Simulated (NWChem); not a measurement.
**the pair CH6N2···SiHF, step by step**

Wanted: a single-point energy (singlet CH7FN2Si, PBE0-D3(BJ)/6-311+G**), then the energy (singlet CH6N2, PBE0-D3(BJ)/6-311+G**), then the energy (singlet SiHF, PBE0-D3(BJ)/6-311+G**), then a single-point energy (singlet CH6N2, PBE0-D3(BJ)/6-311+G**), then a single-point energy (singlet SiHF, PBE0-D3(BJ)/6-311+G**) of CH7FN2Si and its partners. 

The calculation is run with NWChem 7.3.0.

**1. The molecule**

The species is CH7FN2Si (12 atoms), meant as a singlet with charge 0. The two molecules were placed rigidly side by side, at 0.8 times their contact distance; the pair isn't optimised.

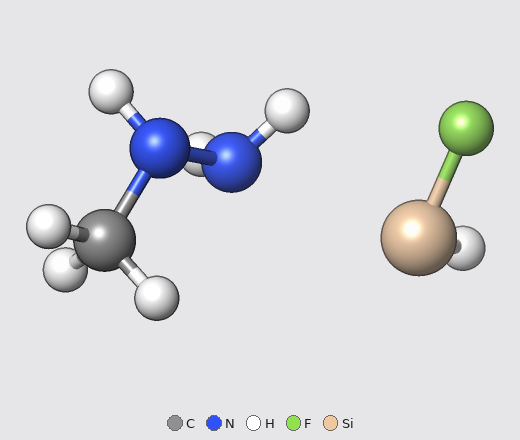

Viewed from a chosen angle; carbon grey, nitrogen blue, hydrogen white, fluorine green, silicon light orange.

**2. The energy at PBE0-D3(BJ)/6-311+G(d,p) (run 1)**

sp.nw

```
START sp
TITLE "CH7FN2Si"
memory 2200 mb

GEOMETRY noautosym nocenter noautoz
   C     -0.632300     0.772800    -0.416900
   N      0.617000     0.174400    -0.007000
   N      0.386900    -0.878100     0.905200
   H     -1.339400     0.063700    -0.877000
   H     -0.423200     1.566400    -1.138500
   H     -1.118900     1.213000     0.454700
   H      1.126500    -0.146800    -0.824300
   H      0.164900    -1.755100     0.439600
   H      1.218500    -1.010300     1.464200
   F      1.260780    -2.170960     3.770830
   Si    -0.322570    -2.061710     3.487730
   H     -0.685390    -3.464310     4.011540
END

BASIS spherical bse
   * library 6-311+G**
END

DFT
   xc pbe0
   disp vdw 4
   grid fine
   convergence energy 1e-08
   maxiter 100
   mulliken
   noprint "final vectors analysis"
END

TASK dft energy
```

Launch:

```console
$ nwchem sp.nw > sp.out
```

Standard output:

```text
[...]
          Wavefunction type:  closed shell.
          No. of atoms     :    12
          No. of electrons :    50
[...]
          Charge           :     0
          Spin multiplicity:     1
[...]
          AO basis - number of functions:   160
[...]
              XC Information
              --------------
                         PBE0 Method XC Functional
                     Hartree-Fock (Exact) Exchange  0.250
          PerdewBurkeErnzerhof Exchange Functional  0.750
            Perdew 1991 LDA Correlation Functional  1.000 local
           PerdewBurkeErnz. Correlation Functional  1.000 non-local
[...]
 d= 0,ls=0.0,diis     1   -540.7019051871 -7.56D+02  1.26D-02  1.05D+00    11.0
[...]
 d= 0,ls=0.0,diis     8   -540.7865388314  9.96D-09  3.94D-06  7.27D-07    48.0
         Total DFT energy =     -540.786538831408
      One electron energy =    -1172.387429837824
           Coulomb energy =      469.498153331950
    Exchange-Corr. energy =      -52.861818552520
 Nuclear repulsion energy =      214.970997142514
    Dispersion correction =       -0.006440915529
[...]
      Total Density - Mulliken Population Analysis
     ---------------------------------------------
    Atom       Charge   Shell Charges
 -----------   ------   -------------------------------------------------------
    1 C    6     6.44   1.10  0.89  0.63  0.74  1.54  0.49  0.82  0.10  0.06  0.07
    2 N    7     7.28   1.10  0.90  0.77  0.86  1.79  0.70  1.16 -0.16  0.13  0.04
    3 N    7     7.43   1.10  0.90  0.77  0.87  1.78  0.68  1.25 -0.15  0.21  0.03
    4 H    1     0.87   0.27  0.50  0.09  0.02
    5 H    1     0.85   0.27  0.48  0.07  0.02
    6 H    1     0.82   0.27  0.48  0.05  0.02
    7 H    1     0.76   0.28  0.43  0.02  0.04
    8 H    1     0.78   0.27  0.43  0.04  0.04
    9 H    1     0.73   0.27  0.41  0.01  0.04
   10 F    9     9.26   1.08  0.92  1.17  1.08  2.37  0.92  1.82 -0.15  0.06  0.00
[...]
```

It took 49 s on 1 thread of Intel Xeon Platinum 8488C (Sapphire Rapids), shared host; peak memory 0.13 GiB.

**3. CH6N2: a single-point energy at PBE0-D3(BJ)/6-311+G(d,p) (run 2)**

nw.nw

```
start nw
title "CH6N2 energy"
memory total 2200 mb

geometry units angstrom noautosym nocenter noautoz
 C    -0.632300    0.772800   -0.416900
 N     0.617000    0.174400   -0.007000
 N     0.386900   -0.878100    0.905200
 H    -1.339400    0.063700   -0.877000
 H    -0.423200    1.566400   -1.138500
 H    -1.118900    1.213000    0.454700
 H     1.126500   -0.146800   -0.824300
 H     0.164900   -1.755100    0.439600
 H     1.218500   -1.010300    1.464200
end

basis spherical bse
 * library 6-311+G**
end

dft
 xc pbe0
 disp vdw 4
 grid fine
 convergence energy 1e-08
 maxiter 100
 mulliken
 print low
end

task dft energy
```

Launch:

```console
$ nwchem nw.nw > nw.out
```

Standard output:

```text
[...]
 d= 0,ls=0.0,diis     1   -151.0129533819 -2.36D+02  1.91D-02  3.90D-01     2.3
[...]
 d= 0,ls=0.0,diis    10   -151.0466823751 -8.69D-11  1.40D-07  8.34D-11    19.3
         Total DFT energy =     -151.046682375093
      One electron energy =     -371.054592337929
           Coulomb energy =      156.780334286704
    Exchange-Corr. energy =      -21.332295066438
 Nuclear repulsion energy =       84.563485869253
    Dispersion correction =       -0.003615126682
[...]
      Total Density - Mulliken Population Analysis
     ---------------------------------------------
    Atom       Charge   Shell Charges
 -----------   ------   -------------------------------------------------------
    1 C    6     6.43   1.10  0.89  0.63  0.74  1.54  0.48  0.82  0.10  0.06  0.07
    2 N    7     7.22   1.10  0.90  0.77  0.86  1.79  0.70  1.16 -0.19  0.09  0.04
    3 N    7     7.50   1.10  0.90  0.77  0.87  1.79  0.68  1.20 -0.03  0.18  0.03
    4 H    1     0.88   0.27  0.50  0.09  0.02
    5 H    1     0.85   0.27  0.49  0.07  0.02
    6 H    1     0.83   0.27  0.48  0.06  0.02
    7 H    1     0.78   0.28  0.43  0.03  0.04
    8 H    1     0.78   0.27  0.43  0.03  0.04
    9 H    1     0.74   0.28  0.42  0.00  0.04
[...]
```

Run time: 20 s. Hardware: 1 thread of Intel Xeon Platinum 8488C (Sapphire Rapids), shared host; peak memory 0.12 GiB.

**4. SiHF: a single-point energy at PBE0-D3(BJ)/6-311+G(d,p) (run 3)**

fhsi.nw

```
start fhsi
title "FHSi"
memory 2200 mb

geometry units angstroms noautosym nocenter noautoz
F      1.260780    -2.170960     3.770830
Si    -0.322570    -2.061710     3.487730
H     -0.685390    -3.464310     4.011540
end

basis spherical bse
F library 6-311+G**
Si library 6-311+G**
H library 6-311+G**
end

dft
xc pbe0
disp vdw 4
grid fine
convergence energy 1e-08
iterations 100
mulliken
print low
end

task dft
```

Launch:

```console
$ nwchem fhsi.nw > fhsi.out
```

Standard output:

```text
[...]
 d= 0,ls=0.0,diis     1   -389.6888680845 -4.38D+02  1.32D-02  6.73D-01     0.5
[...]
 d= 0,ls=0.0,diis     8   -389.7424444225 -7.21D-10  6.85D-07  9.43D-09     2.6
         Total DFT energy =     -389.742444422489
      One electron energy =     -636.896140736336
           Coulomb energy =      230.471203919643
    Exchange-Corr. energy =      -31.511317796422
 Nuclear repulsion energy =       48.194626440753
    Dispersion correction =       -0.000816250126
[...]
      Total Density - Mulliken Population Analysis
     ---------------------------------------------
    Atom       Charge   Shell Charges
 -----------   ------   -------------------------------------------------------
    1 F    9     9.25   1.08  0.92  1.17  1.08  2.37  0.91  1.80 -0.14  0.06  0.00
    2 Si  14    13.58   0.79  1.18  0.96  1.02  1.00  1.00  1.96  3.91  0.51  0.88  0.15  0.05  0.03  0.15
    3 H    1     1.17   0.24  0.60  0.31  0.01
[...]
```

Wall time 3.3 s (1 thread of Intel Xeon Platinum 8488C (Sapphire Rapids), shared host); peak memory 0.11 GiB.

**5. CH6N2 among ghost functions: the energy at PBE0-D3(BJ)/6-311+G(d,p) (with ghost functions) (run 4)**

ch6n2.nw

```
start ch6n2
memory stack 880 mb heap 220 mb global 1100 mb

geometry units bohr noautosym nocenter noautoz
   C     -1.19487383     1.46038035    -0.78782682
   N      1.16596102     0.32956824    -0.01322808
   N      0.73113504    -1.65936851     1.71058009
   H     -2.53109917     0.12037555    -1.65728981
   H     -0.79973210     2.96006700    -2.15145319
   H     -2.11441456     2.29223779     0.85925847
   H      2.12877648    -0.27741180    -1.55770124
   H      0.31161584    -3.31665832     0.83072360
   H      2.30263128    -1.90919030     2.76693699
   bqF      2.382529    -4.102520     7.125836
   bqSi    -0.609569    -3.896067     6.590854
   bqH     -1.295199    -6.546597     7.580712
end

basis "ao basis" spherical bse
   C library 6-311+G**
   N library 6-311+G**
   H library 6-311+G**
   bqF library F 6-311+G**
   bqSi library Si 6-311+G**
   bqH library H 6-311+G**
end

dft
   xc pbe0
   mult 1
   disp vdw 4
   grid fine
   convergence energy 1e-08
   iterations 100
   mulliken
   noprint "final vectors analysis"
end

task dft energy
```

Launch:

```console
$ nwchem ch6n2.nw > ch6n2.out
```

Standard output:

```text
[...]
          Wavefunction type:  closed shell.
          No. of atoms     :    12
          No. of electrons :    26
[...]
          Charge           :     0
          Spin multiplicity:     1
[...]
          AO basis - number of functions:   160
[...]
              XC Information
              --------------
                         PBE0 Method XC Functional
                     Hartree-Fock (Exact) Exchange  0.250
          PerdewBurkeErnzerhof Exchange Functional  0.750
            Perdew 1991 LDA Correlation Functional  1.000 local
           PerdewBurkeErnz. Correlation Functional  1.000 non-local
[...]
 d= 0,ls=0.0,diis     1   -151.0130644255 -2.36D+02  1.24D-02  3.90D-01     6.0
[...]
 d= 0,ls=0.0,diis    10   -151.0468047468 -8.60D-11  9.45D-08  8.47D-11    50.3
         Total DFT energy =     -151.046804746824
      One electron energy =     -371.055006622934
           Coulomb energy =      156.780572154903
    Exchange-Corr. energy =      -21.332234923333
 Nuclear repulsion energy =       84.563479771098
    Dispersion correction =       -0.003615126559
[...]
      Total Density - Mulliken Population Analysis
     ---------------------------------------------
    Atom       Charge   Shell Charges
 -----------   ------   -------------------------------------------------------
    1 C    6     6.44   1.10  0.89  0.63  0.74  1.54  0.48  0.82  0.10  0.06  0.07
    2 N    7     7.25   1.10  0.90  0.77  0.86  1.79  0.70  1.16 -0.18  0.11  0.04
    3 N    7     7.49   1.10  0.90  0.77  0.87  1.79  0.69  1.21 -0.06  0.19  0.03
    4 H    1     0.87   0.27  0.50  0.09  0.02
    5 H    1     0.85   0.27  0.49  0.07  0.02
    6 H    1     0.83   0.27  0.48  0.06  0.02
    7 H    1     0.77   0.28  0.43  0.02  0.04
    8 H    1     0.78   0.27  0.43  0.03  0.04
    9 H    1     0.73   0.28  0.42 -0.01  0.04
   10 X    0     0.00  -0.00  0.00  0.00 -0.00 -0.00 -0.00  0.00  0.00  0.00  0.00
[...]
```

Run time: 51 s. Hardware: 1 thread of Intel Xeon Platinum 8488C (Sapphire Rapids), shared host; peak memory 0.13 GiB.

**6. SiHF among ghost functions: a single-point energy at PBE0-D3(BJ)/6-311+G(d,p) (with ghost functions) (run 5)**

work.nw

```
start work
title "FHSi"
memory total 2200 mb

geometry units angstrom noautosym nocenter noautoz
 F        1.260780      -2.170960       3.770830
 Si      -0.322570      -2.061710       3.487730
 H       -0.685390      -3.464310       4.011540
 bqC     -0.632300     0.772800    -0.416900
 bqN      0.617000     0.174400    -0.007000
 bqN      0.386900    -0.878100     0.905200
 bqH     -1.339400     0.063700    -0.877000
 bqH     -0.423200     1.566400    -1.138500
 bqH     -1.118900     1.213000     0.454700
 bqH      1.126500    -0.146800    -0.824300
 bqH      0.164900    -1.755100     0.439600
 bqH      1.218500    -1.010300     1.464200
end

basis "ao basis" spherical bse
 F library 6-311+G**
 Si library 6-311+G**
 H library 6-311+G**
 bqC library C 6-311+G**
 bqN library N 6-311+G**
 bqH library H 6-311+G**
end

dft
 xc pbe0
 disp vdw 4
 grid fine
 convergence energy 1e-08
 iterations 100
 mulliken
 noprint "final vectors analysis"
end

task dft
```

Launch:

```console
$ nwchem work.nw > work.out
```

Standard output:

```text
[...]
          Wavefunction type:  closed shell.
          No. of atoms     :    12
          No. of electrons :    24
[...]
          Charge           :     0
          Spin multiplicity:     1
[...]
          AO basis - number of functions:   160
[...]
              XC Information
              --------------
                         PBE0 Method XC Functional
                     Hartree-Fock (Exact) Exchange  0.250
          PerdewBurkeErnzerhof Exchange Functional  0.750
            Perdew 1991 LDA Correlation Functional  1.000 local
           PerdewBurkeErnz. Correlation Functional  1.000 non-local
[...]
 d= 0,ls=0.0,diis     1   -389.6892931697 -4.38D+02  5.23D-03  6.74D-01     4.9
[...]
 d= 0,ls=0.0,diis     8   -389.7429051326 -7.58D-10  3.15D-07  9.57D-09    35.7
         Total DFT energy =     -389.742905132648
      One electron energy =     -636.894066946834
           Coulomb energy =      230.468283286563
    Exchange-Corr. energy =      -31.510931663003
 Nuclear repulsion energy =       48.194626440753
    Dispersion correction =       -0.000816250126
[...]
      Total Density - Mulliken Population Analysis
     ---------------------------------------------
    Atom       Charge   Shell Charges
 -----------   ------   -------------------------------------------------------
    1 F    9     9.24   1.08  0.92  1.17  1.08  2.37  0.92  1.81 -0.15  0.05  0.00
    2 Si  14    13.60   0.79  1.18  0.96  1.02  1.00  0.99  1.96  3.91  0.51  0.88  0.16  0.05  0.03  0.15
    3 H    1     1.15   0.24  0.61  0.29  0.01
    4 X    0    -0.00   0.00 -0.00  0.00  0.00  0.00 -0.00 -0.00 -0.00 -0.00 -0.00
    5 X    0     0.04   0.00 -0.00  0.00  0.00 -0.00 -0.00  0.00  0.02  0.01 -0.00
    6 X    0    -0.04  -0.00  0.00 -0.00 -0.00  0.00  0.00 -0.00 -0.06  0.03 -0.00
    7 X    0    -0.00  -0.00  0.00 -0.00 -0.00
    8 X    0     0.00  -0.00 -0.00  0.00  0.00
    9 X    0     0.00   0.00  0.00  0.00  0.00
   10 X    0     0.00  -0.00  0.00  0.00  0.00
[...]
```

Wall time 37 s (1 thread of Intel Xeon Platinum 8488C (Sapphire Rapids), shared host); peak memory 0.13 GiB.

**7. What came out**

| quantity | value |
| --- | --- |
| run 1, PBE0-D3(BJ)/6-311+G**: total energy | -540.78654 Eh |
| run 1, PBE0-D3(BJ)/6-311+G**: dipole moment | 2.62 D |
| run 1, PBE0-D3(BJ)/6-311+G**: dispersion energy | -16.91 kJ/mol |
| CH6N2: total energy | -151.04668 Eh |
| CH6N2: dispersion energy | -9.49 kJ/mol |
| SiHF: total energy | -389.74244 Eh |
| SiHF: dispersion energy | -2.14 kJ/mol |
| CH6N2 among ghost functions: total energy | -151.04680 Eh |
| CH6N2 among ghost functions: dipole moment | 1.95 D |
| CH6N2 among ghost functions: dispersion energy | -9.49 kJ/mol |
| SiHF among ghost functions: total energy | -389.74291 Eh |
| SiHF among ghost functions: dipole moment | 1.23 D |
| SiHF among ghost functions: dispersion energy | -2.14 kJ/mol |
| interaction energy of the rigid parts CH6N2 and SiHF (parts in their own basis; closest atoms 2.58 Å apart) | 0.070 eV |
| interaction energy of the rigid parts CH6N2 and SiHF (parts in the whole basis, counterpoise; closest atoms 2.58 Å apart) | 0.086 eV |

What this shows: The interaction energy of the rigid parts CH6N2 and SiHF (parts in their own basis; closest atoms 2.58 Å apart) is 0.07 eV (6.8 kJ/mol): the parts repel at this shape. Without counterpoise this holds the superposition error of the basis. The interaction energy of the rigid parts CH6N2 and SiHF (parts in the whole basis, counterpoise; closest atoms 2.58 Å apart) is 0.09 eV (2.0 kcal/mol): the parts repel at this shape. The basis-set superposition error is 1.5 kJ/mol. Mulliken charges (SiHF) run from -0.25 on F1 to +0.42 on Si2; in a basis this large or diffuse they mean little.
